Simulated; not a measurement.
```cif
data_structure
_symmetry_space_group_name_H-M 'P 1'
_symmetry_Int_Tables_number 1
_cell_length_a 3.8306
_cell_length_b 3.8306
_cell_length_c 3.8306
_cell_angle_alpha 90.000
_cell_angle_beta 90.000
_cell_angle_gamma 90.000
_cell_volume 56.21
loop_
_atom_site_label
_atom_site_type_symbol
_atom_site_fract_x
_atom_site_fract_y
_atom_site_fract_z
_atom_site_occupancy
La1 La 0.96481 0.00000 0.99120 1
Ag1 Ag 0.54532 0.50000 0.51133 1
```

Space group Pm; a generated structure, not necessarily the stable one; built by placing these elements on a known structure type; not relaxed (largest force 0.6 eV/Å).

Computed with DFT PBE, scalar-relativistic, plane waves, PAW.

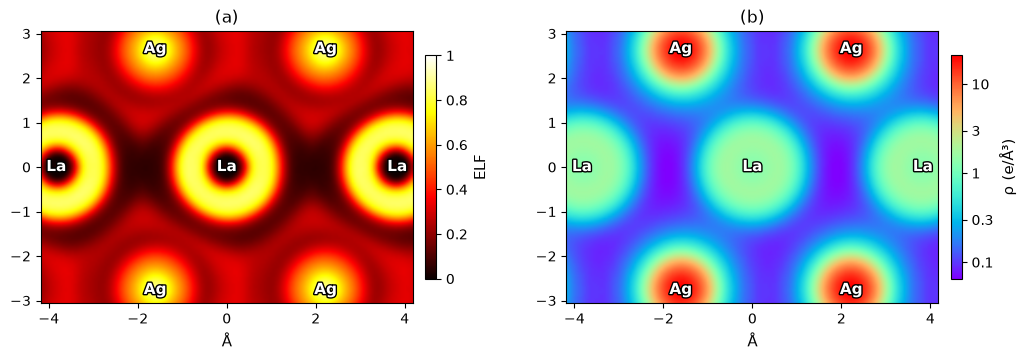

LaAg. (a) electron localisation function; (b) valence pseudo-density on the (011) plane of the conventional cell.

In a PAW calculation such maps are meaningful between the atoms, not at the nuclei.

**Read the bonding off the picture.**

Atoms in the plane: La and Ag. La–Ag (3.10 Å): the density is about 0.2 e/Å³ at the midpoint; the ELF is about 0.20 at the midpoint; no shared electron pair shows on this line. La–Ag (3.20 Å): the density is about 0.17 e/Å³ at the midpoint; the ELF is about 0.20 at the midpoint (no shared electron pair shows on this line). La–Ag (3.46 Å): ρ at the midpoint is about 0.12 e/Å³; the ELF is about 0.15 at the midpoint (no shared electron pair shows on this line). La–Ag (3.55 Å): ρ is about 0.1 e/Å³ halfway; the ELF is about 0.15 at the midpoint; no localised pair shows between them. Between the atoms the lowest density in this plane is 0.07 e/Å³. The features right at La and Ag lie inside the PAW spheres, where the map follows smoothed inner orbitals and isn't to be read closely.

**Does the calculation make it a metal, or give it a gap?**

It is metallic or semimetallic at this level of theory: no gap opens.

The PBE single point behind this (2 atoms in its input) took 32 s of wall time on 2 threads of AMD EPYC 7R43 (Zen 3), with a peak memory of 0.86 GiB. The command was `dft run input.yaml --threads 2 --pin off --max-ram 5120MiB --backend cpu --events-out ev --progress --plain --runs-dir out`. The host was shared, and the program was a development build.
